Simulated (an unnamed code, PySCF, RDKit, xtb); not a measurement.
# Which structure has the formula C3H8OZn?, part 3 of 3

Only the formula C3H8OZn is given. Aim: find the structure of lowest free energy at 298.15 K, then its properties.

xtb, the unnamed code and PySCF; isolated molecules. The steps go on from the part before.

## Step 15: Electronic excitations (TD-CAM-B3LYP/def2-SVPD)

An in-house driver calls PySCF's response routines at TD-CAM-B3LYP/def2-SVPD; it has no typed input.

Output:

```text
coarse grid: 47936 points
cycle   1  E = -1973.2401017578  dE = -2.651e-03  |g| = 9.596e-01  |ddm| = 4.506e+00
cycle   2  E = -1972.9590279609  dE =  2.811e-01  |g| = 1.577e+00  |ddm| = 2.540e+00
cycle   3  E = -1973.4040494836  dE = -4.450e-01  |g| = 1.401e-01  |ddm| = 1.406e+00
cycle   4  E = -1973.4072183609  dE = -3.169e-03  |g| = 8.083e-02  |ddm| = 2.690e-01
cycle   5  E = -1973.4082205578  dE = -1.002e-03  |g| = 1.271e-02  |ddm| = 1.116e-01
cycle   6  E = -1973.4082539914  dE = -3.343e-05  |g| = 4.280e-03  |ddm| = 2.172e-02
cycle   7  E = -1973.4082590731  dE = -5.082e-06  |g| = 9.352e-04  |ddm| = 9.774e-03
final grid: 100848 points
cycle   8  E = -1973.4082366601  dE = -2.233e-07  |g| = 7.327e-04  |ddm| = 3.556e-03
cycle   9  E = -1973.4082366558  dE =  4.305e-09  |g| = 8.049e-04  |ddm| = 2.316e-03
cycle  10  E = -1973.4082368150  dE = -1.593e-07  |g| = 7.339e-05  |ddm| = 1.011e-03
cycle  11  E = -1973.4082368163  dE = -1.210e-09  |g| = 4.547e-05  |ddm| = 1.292e-04
cycle  12  E = -1973.4082368169  dE = -6.230e-10  |g| = 9.776e-06  |ddm| = 1.002e-04
converged SCF energy = -1973.4082368169

Static polarisability (au): isotropic 64.710, principal 55.049 61.615 77.467

Singlet excitations
state   eV       nm        f      main configurations
  1   6.2451    198.5   0.03385   H-1->L 0.92
  2   6.4191    193.1   0.11463   H->L 0.82
  3   6.7852    182.7   0.09960   H->L+1 0.87
  4   7.0140    176.8   0.03737   H->L+2 0.70, H-1->L+1 0.17
  5   7.0846    175.0   0.03281   H-1->L+1 0.57, H->L+2 0.18, H-1->L+2 0.16
  6   7.2384    171.3   0.03446   H-2->L 0.60, H-1->L+2 0.17, H->L+3 0.12
  7   7.6658    161.7   0.05879   H-1->L+2 0.44, H-1->L+1 0.14, H-2->L+1 0.14
  8   7.9730    155.5   0.03697   H->L+3 0.67, H-2->L 0.13

Triplet excitations (Tamm-Dancoff, eV): 5.6834 5.8755 6.3217
```

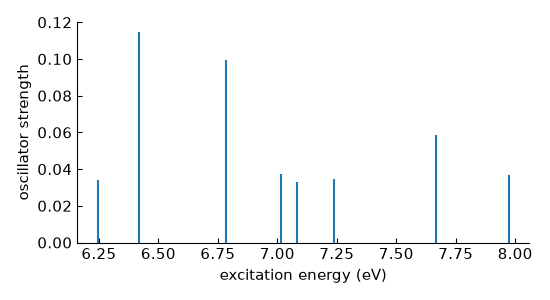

Vertical excitations as sticks.

The roots found:

```csv
excited state,energy (eV),strength
1,6.245,0.0338
2,6.419,0.1146
3,6.785,0.0996
4,7.014,0.0374
5,7.085,0.0328
6,7.238,0.0345
7,7.666,0.0588
8,7.973,0.0370
```

## Step 16: NMR shieldings (GIAO PBE0/pcSseg-1)

An in-house driver calls PySCF's response routines at GIAO PBE0/pcSseg-1; it has no typed input.

Output:

```text
coarse grid: 47936 points
cycle   1  E = -1972.8462638685  dE = -7.179e-02  |g| = 1.329e+00  |ddm| = 3.160e+00
cycle   2  E = -1972.2260510841  dE =  6.202e-01  |g| = 2.558e+00  |ddm| = 2.073e+00
cycle   3  E = -1973.0599246331  dE = -8.339e-01  |g| = 1.932e-01  |ddm| = 1.519e+00
cycle   4  E = -1973.0655052529  dE = -5.581e-03  |g| = 1.396e-01  |ddm| = 2.586e-01
cycle   5  E = -1973.0694806144  dE = -3.975e-03  |g| = 2.902e-02  |ddm| = 9.407e-02
cycle   6  E = -1973.0695779041  dE = -9.729e-05  |g| = 1.016e-02  |ddm| = 1.856e-02
cycle   7  E = -1973.0695922650  dE = -1.436e-05  |g| = 1.729e-03  |ddm| = 6.172e-03
cycle   8  E = -1973.0695928485  dE = -5.835e-07  |g| = 5.855e-04  |ddm| = 1.661e-03
final grid: 100848 points
cycle   9  E = -1973.0695931005  dE = -3.785e-09  |g| = 7.413e-04  |ddm| = 1.285e-03
cycle  10  E = -1973.0695930314  dE =  6.906e-08  |g| = 1.011e-03  |ddm| = 1.114e-03
cycle  11  E = -1973.0695932155  dE = -1.841e-07  |g| = 1.484e-04  |ddm| = 5.985e-04
cycle  12  E = -1973.0695932175  dE = -2.001e-09  |g| = 1.336e-05  |ddm| = 5.997e-05
cycle  13  E = -1973.0695932176  dE = -3.274e-11  |g| = 4.634e-06  |ddm| = 1.147e-05
converged SCF energy = -1973.0695932176

GIAO shielding tensors (ppm)
atom      isotropic    diamagn.    paramagn.     s11        s22        s33       span
  0 C      161.080     249.433     -88.353    140.499    158.197    184.545     44.046
  1 C      162.160     243.819     -81.659    155.119    161.069    170.292     15.173
  2 C      174.831     246.966     -72.135    153.825    170.537    200.132     46.307
  3 O      327.245     383.798     -56.554    279.655    329.453    372.626     92.971
  4 Zn    1592.624    2522.669    -930.046   1123.449   1170.231   2484.192   1360.743
  5 H       29.956      29.703       0.253     25.362     26.838     37.666     12.304
  6 H       30.315      31.804      -1.489     27.022     28.033     35.889      8.867
  7 H       30.702      31.794      -1.091     26.137     31.489     34.481      8.344
  8 H       30.097      29.103       0.993     25.545     28.595     36.151     10.606
  9 H       29.618      28.742       0.877     23.910     28.106     36.838     12.928
 10 H       30.779      30.382       0.397     25.829     28.941     37.565     11.736
 11 H       30.518      28.241       2.277     24.587     28.580     38.387     13.799
 12 H       30.681      30.661       0.020     22.207     24.189     45.647     23.440
```

Isotropic shieldings, averaged over atoms that the bond graph makes equivalent (absolute, not shifts):

```csv
atoms,shielding (ppm)
C1,161.1
C2,162.2
C3,174.8
O4,327.2
Zn5,1592.6
"H6, H7, H8",30.32
"H9, H10",29.86
"H11, H12",30.65
H13,30.68
```

## Step 17: The cation at the same geometry (PBE0/def2-SVPD)

input.yaml reads:

```yaml
basis:
  gaussian: {orbitals: def2-SVPD}
crystal:
  periodic: [false, false, false]
  atoms:
    - {symbol: C, position_ang: [-1.064619, -0.894253, 0.272237]}
    - {symbol: C, position_ang: [-2.083368, 0.249594, 0.282140]}
    - {symbol: C, position_ang: [-1.431590, 1.641767, 0.248890]}
    - {symbol: O, position_ang: [1.072148, 2.067305, 2.909450]}
    - {symbol: Zn, position_ang: [-0.173825, 1.886617, 1.671251]}
    - {symbol: H, position_ang: [-1.549529, -1.876917, 0.286243]}
    - {symbol: H, position_ang: [-0.426284, -0.847865, -0.619006]}
    - {symbol: H, position_ang: [-0.404350, -0.835944, 1.149926]}
    - {symbol: H, position_ang: [-2.718461, 0.156059, 1.174021]}
    - {symbol: H, position_ang: [-2.758148, 0.132462, -0.579021]}
    - {symbol: H, position_ang: [-0.911604, 1.783974, -0.708975]}
    - {symbol: H, position_ang: [-2.199618, 2.424374, 0.292948]}
    - {symbol: H, position_ang: [0.757532, 2.215931, 3.812482]}
total_charge: 1
magnetization: {spin_polarized: true, initial_magnetization: 1}
hamiltonian: {xc: {name: PBE0}}
```

Launch:

```console
dft run input.yaml --threads 2 --pin off --max-ram 4350MiB --events-out events.jsonl --progress --plain --runs-dir runs
```

Output (excerpt; [...] marks lines left out):

```text
Warning: RAYON_NUM_THREADS=2 ignored (pool sized by the plan → 2); use --threads N
Functional definition: PBE0
  name "PBE0"
[...]
1635 factors; their error is unknown
[...]
mean field -53676.22034301 eV, -1972.5647145565 hartree, gradient 8.5e-6 eV, S^2 0.762917; 2 other end points of the search recorded, 0 dependent functions left out
reference -53676.22038792 eV, -1972.5647162072 hartree; 32, 31 occupied and 149, 150 virtual orbitals, 1635 factors
Total energy: -53676.22038792 eV, -1972.5647162072 hartree
```

It took 31 s on 2 threads of Arm Neoverse V1, shared host; peak memory 1 GiB.

Difference from the parent: 9.68 eV.

## Step 18: The anion at the same geometry (PBE0/def2-SVPD)

input.yaml reads:

```yaml
crystal:
  periodic: [false, false, false]
  atoms:
    - symbol: C
      position_ang: [-1.064619, -0.894253, 0.272237]
    - symbol: C
      position_ang: [-2.083368, 0.249594, 0.282140]
    - symbol: C
      position_ang: [-1.431590, 1.641767, 0.248890]
    - symbol: O
      position_ang: [1.072148, 2.067305, 2.909450]
    - symbol: Zn
      position_ang: [-0.173825, 1.886617, 1.671251]
    - symbol: H
      position_ang: [-1.549529, -1.876917, 0.286243]
    - symbol: H
      position_ang: [-0.426284, -0.847865, -0.619006]
    - symbol: H
      position_ang: [-0.404350, -0.835944, 1.149926]
    - symbol: H
      position_ang: [-2.718461, 0.156059, 1.174021]
    - symbol: H
      position_ang: [-2.758148, 0.132462, -0.579021]
    - symbol: H
      position_ang: [-0.911604, 1.783974, -0.708975]
    - symbol: H
      position_ang: [-2.199618, 2.424374, 0.292948]
    - symbol: H
      position_ang: [0.757532, 2.215931, 3.812482]
basis:
  gaussian:
    orbitals: def2-SVPD
scf:
  lower_state_search: "off"
total_charge: -1
hamiltonian:
  xc: {name: PBE0}
magnetization:
  spin_polarized: true
  initial_magnetization: 1
```

Launch:

```console
dft run input.yaml --threads 2 --pin off --max-ram 4350MiB --events-out events.jsonl --progress --plain --runs-dir runs
```

Output (excerpt; [...] marks lines left out):

```text
Warning: RAYON_NUM_THREADS=2 ignored (pool sized by the plan → 2); use --threads N
Functional definition: PBE0
  name "PBE0"
[...]
1635 factors; their error is unknown
[...]
mean field -53685.05211891 eV, -1972.8892763345 hartree, gradient 2.8e-6 eV, S^2 0.751077; 0 other end points of the search recorded, 0 dependent functions left out
reference -53685.05216177 eV, -1972.8892779096 hartree; 33, 32 occupied and 148, 149 virtual orbitals, 1635 factors
Total energy: -53685.05216177 eV, -1972.8892779096 hartree
Checks for a lower state left out: stability, starts, cluster_reference, orbital_swaps, neighbouring_geometries, increment
```

Wall time 9.3 s (2 threads of Arm Neoverse V1, shared host); peak memory 0.6 GiB.

Parent less the species with the added electron: -0.85 eV. The extra electron isn't bound at this geometry, so the number measures the basis, not the molecule.

## Step 19: The triplet at the same geometry (PBE0/def2-SVPD)

input.yaml reads:

```yaml
crystal:
  periodic: [false, false, false]
  atoms:
    - {symbol: C, position_ang: [-1.064619, -0.894253, 0.272237]}
    - {symbol: C, position_ang: [-2.083368, 0.249594, 0.282140]}
    - {symbol: C, position_ang: [-1.431590, 1.641767, 0.248890]}
    - {symbol: O, position_ang: [1.072148, 2.067305, 2.909450]}
    - {symbol: Zn, position_ang: [-0.173825, 1.886617, 1.671251]}
    - {symbol: H, position_ang: [-1.549529, -1.876917, 0.286243]}
    - {symbol: H, position_ang: [-0.426284, -0.847865, -0.619006]}
    - {symbol: H, position_ang: [-0.404350, -0.835944, 1.149926]}
    - {symbol: H, position_ang: [-2.718461, 0.156059, 1.174021]}
    - {symbol: H, position_ang: [-2.758148, 0.132462, -0.579021]}
    - {symbol: H, position_ang: [-0.911604, 1.783974, -0.708975]}
    - {symbol: H, position_ang: [-2.199618, 2.424374, 0.292948]}
    - {symbol: H, position_ang: [0.757532, 2.215931, 3.812482]}
basis:
  gaussian: {orbitals: def2-SVPD}
magnetization: {spin_polarized: true, initial_magnetization: 2}
hamiltonian: {xc: pbe0}
```

Launch:

```console
dft run input.yaml --threads 2 --pin off --max-ram 4350MiB --events-out events.jsonl --progress --plain --runs-dir runs
```

Output (excerpt; [...] marks lines left out):

```text
Warning: RAYON_NUM_THREADS=2 ignored (pool sized by the plan → 2); use --threads N
Functional definition: PBE0
  name "PBE0"
[...]
1635 factors; their error is unknown
[...]
mean field -53680.30931768 eV, -1972.7149816041 hartree, gradient 7.2e-6 eV, S^2 2.008604; 6 other end points of the search recorded, 0 dependent functions left out
reference -53680.30936169 eV, -1972.7149832214 hartree; 33, 31 occupied and 148, 150 virtual orbitals, 1635 factors
Total energy: -53680.30936169 eV, -1972.7149832214 hartree
```

Wall time 40 s (2 threads of Arm Neoverse V1, shared host); peak memory 1 GiB.

It lies 5.59 eV above the singlet.

## Step 20: Results

The summary covers parts 1 to 3.

| quantity | value |
| --- | --- |
| lowest structure found | CC[CH2][Zn][OH], singlet, C1 |
| next finalist | CC(C)[O][ZnH], singlet, 10.3 kcal/mol higher in G |
| share at equilibrium, among the finalists | 100.0 % |
| funnel | 114 starts, 85 minima at GFN2-xTB, 20 screening runs, 6 relaxed, 3 ranked |
| harmonic wavenumbers, lowest and highest (B3LYP/6-31G*) | 56 and 3789 cm⁻¹ |
| rotational constants, same geometry | 0.2625, 0.05847, 0.05048 cm⁻¹ |
| dipole moment (PBE0/def2-SVPD) | 2.07 D |
| HOMO energy (PBE0/def2-SVPD) | -7.68 eV |
| LUMO energy (PBE0/def2-SVPD) | -0.40 eV |
| HOMO–LUMO gap (PBE0/def2-SVPD) | 7.28 eV |
| lowest excitation (TD-CAM-B3LYP/def2-SVPD) | 6.25 eV (f = 0.034) |
| strongest of the states computed, same level | 6.42 eV (f = 0.115) |
| lowest triplet excitation, same level, Tamm-Dancoff | 5.68 eV |
| vertical ionisation energy | 9.68 eV |
| vertical electron affinity | -0.85 eV (unbound: the value depends on the basis) |
| vertical triplet less singlet | +5.59 eV |

**Reading.** The lowest structure found is `CC[CH2][Zn][OH]`. The margin of 10.3 kcal/mol over the next finalist is beyond the usual error of the last level; it says nothing of structures that weren't ranked. r2SCAN-D4/def2-SVP, B3LYP/6-31G*, HF/def2-SVP and MP2/def2-SVP already put its bonding pattern lowest among the structures in one piece; GFN2-xTB favours the singlet [CH3][C]([CH3])[O][ZnH2] ‡ (c328b, not a finalist); HF/STO-3G favours the singlet CC(C)[O][ZnH]. 20 minima inside the window were never screened. Lowest found is not proven lowest: the search is finite, and each finalist counts with one conformer. Patterns outside the rules of the enumeration were met only by chance. The lowest isomer need not be the one that is made and kept in a bottle, which depends on barriers.

‡ marks the bonded skeleton alone, with all bonds drawn single: no Lewis structure was assigned that passes a check against the bond lengths.
